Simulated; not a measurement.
C2H6Cl2Ti (SMILES [CH3][Ti]([CH3])([Cl])[Cl])

Input file:

```
crystal:
  periodic: [false, false, false]
  atoms:
    - {symbol: C, position_ang: [-1.618774, 0.229348, 0.241961]}
    - {symbol: Ti, position_ang: [0.218683, 0.553523, -0.568938]}
    - {symbol: C, position_ang: [1.411668, -0.814770, 0.349459]}
    - {symbol: Cl, position_ang: [0.125852, 0.064118, -2.704522]}
    - {symbol: Cl, position_ang: [0.888155, 2.557280, 0.019019]}
    - {symbol: H, position_ang: [-1.568476, 0.388592, 1.323589]}
    - {symbol: H, position_ang: [-2.334262, 0.930249, -0.199382]}
    - {symbol: H, position_ang: [-1.931046, -0.797485, 0.027693]}
    - {symbol: H, position_ang: [2.432851, -0.713030, -0.031074]}
    - {symbol: H, position_ang: [1.402474, -0.634155, 1.428854]}
    - {symbol: H, position_ang: [1.038175, -1.820669, 0.133841]}
basis:
  gaussian: {orbitals: def2-TZVPP}
hamiltonian: {xc: pbe0, dispersion: d4}
output: {orbitals: {seedname: orbitals}}
```

Run with:

```sh
dft run in.yaml --threads 4 --pin off --events-out ev --progress --plain --max-ram 11315MiB
```

Geometry: PBE0-D4/def2-TZVP.

These are results of an electronic-structure code, RKS PBE0-D4/def2-TZVPP, not measurements.

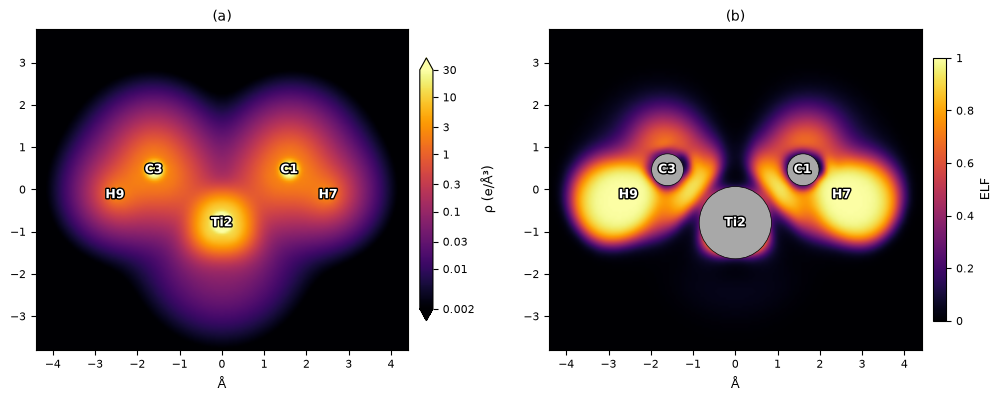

Figure 1. (a) total electron density; (b) ELF on the plane of atoms C1, Ti2 and C3. Grey discs cover the atomic cores in the ELF map.

### What do the fields say about this system?

Atoms in the plane: C, Ti and H.
C–Ti (2.03 Å): the density is about 0.85 e/Å³ at the midpoint; the ELF peaks at about 0.90 in the valence shell of C, 0.7 Å from its nucleus, and is about 0.60 at the midpoint.
C–H (1.09 Å): ρ is about 1.9 e/Å³ halfway; the ELF climbs to about 1 towards the hydrogen, as it does in any bond to H (a covalent bond by its length).

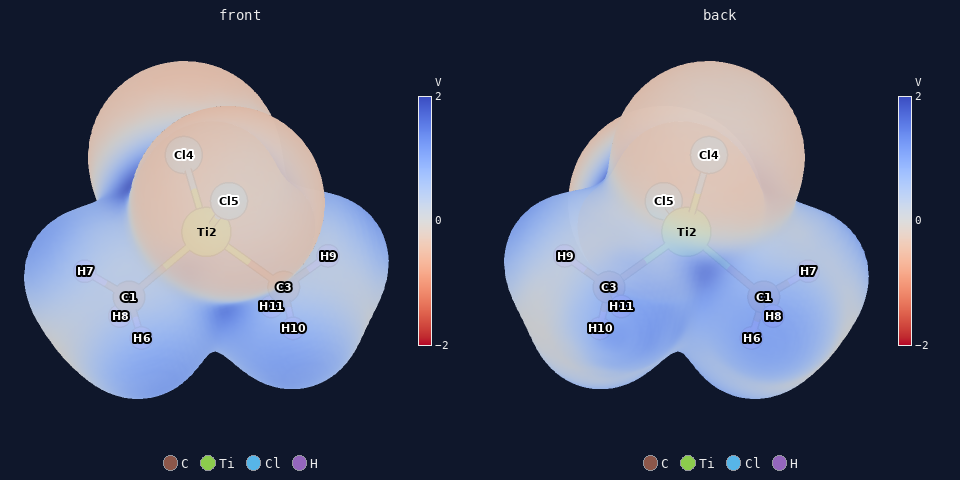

Figure 2. The electrostatic potential painted on the density surface at 0.002 e/bohr³, seen from the front and from behind; red is negative and blue positive.

### Which sites attract a positive test charge, and which a negative one?

A positive charge is drawn to the negative regions and a negative charge to the positive ones. The most negative region (about −0.4 V) lies over Cl4 and Cl5, the most positive (about +1.5 V) over Ti2.

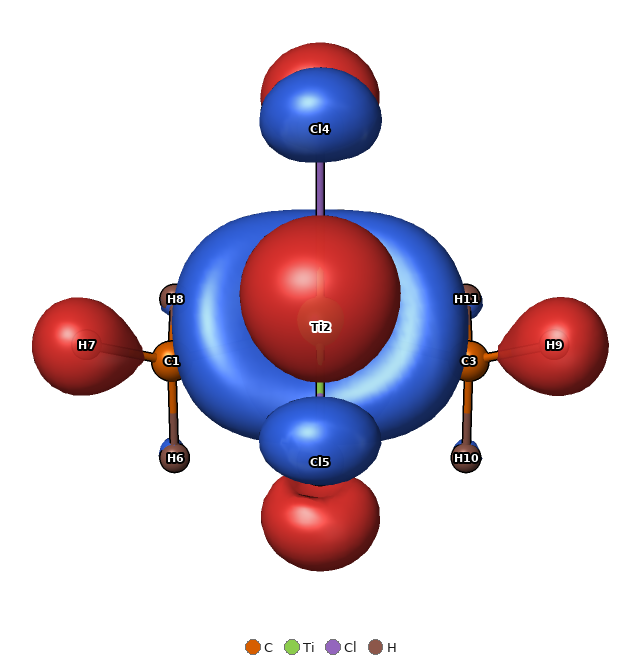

Figure 3. The LUMO at ±0.08 Å⁻³ᐟ² (blue and red are the two phases), seen from one side.

### What is the character of this orbital?

By Hirshfeld shares it lies mainly on Ti2 (about 75 %). Its energy is −2.52 eV.

Timing: the PBE0-D4/def2-TZVPP single point behind this (11 atoms in its input) took 3 s (wall time) on 4 threads of Intel Xeon 6975P-C. The host was shared, and the program was a development build.
